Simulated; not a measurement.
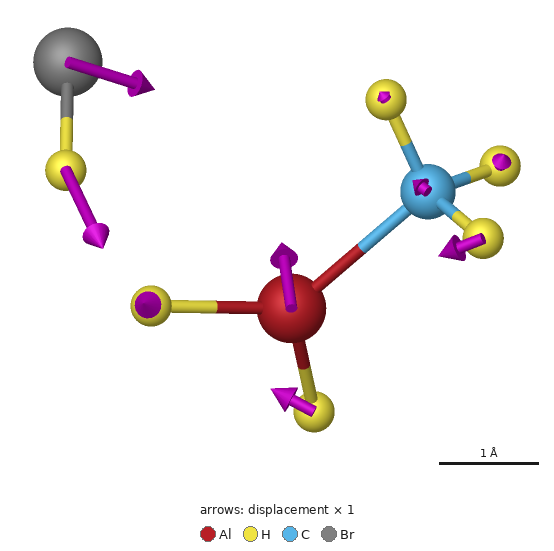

A relaxation of CH$_{6}$AlBr. The starting structure is drawn; purple arrows show the displacements, at their true length. The two geometries are superimposed by the best rigid fit.

A ball-and-stick model, seen at a tilt.

The run was meant to prepare an end point of a later path (reaction) calculation, from a guessed geometry; whether the relaxed structure still is that end point isn't judged here.

Level of theory: RKS PBE0-D4/def2-SVP. Settings: no spin polarisation; force threshold 0.03 eV/Å; at most 50 steps.

Q: What did the optimiser do to the structure, and how much energy did it gain?

A: The largest move after the best rigid fit is that of an H atom, 1.28 Å. By element the largest moves are H 1.28 Å, Br 1.06 Å, Al 0.96 Å, C 0.22 Å. Among the contacts that change: Br–H 1.504 → 2.984 Å, Al–Br 3.605 → 2.283 Å, H–H 1.858 → 0.768 Å, Al–H 1.576 → 2.306 Å. New bonds form: Al–Br (3.60 → 2.28 Å), H–H (1.86 → 0.77 Å). Bonds break: Al–H (1.58 → 2.31 Å), Br–H (1.50 → 2.98 Å). Among other motions, groups turn about Al–C by about 55°. The energy falls by 35.5 kcal/mol in 20 accepted moves (21 points after the start). Largest force component: 1.3 eV/Å at the start, 0.024 eV/Å at the end. The line search rejected the trial step at point 12 of the run, counted from 0. The run took 49 s on 2 threads of Arm Neoverse V1, with other jobs on the host, peak memory 0.2 GiB.
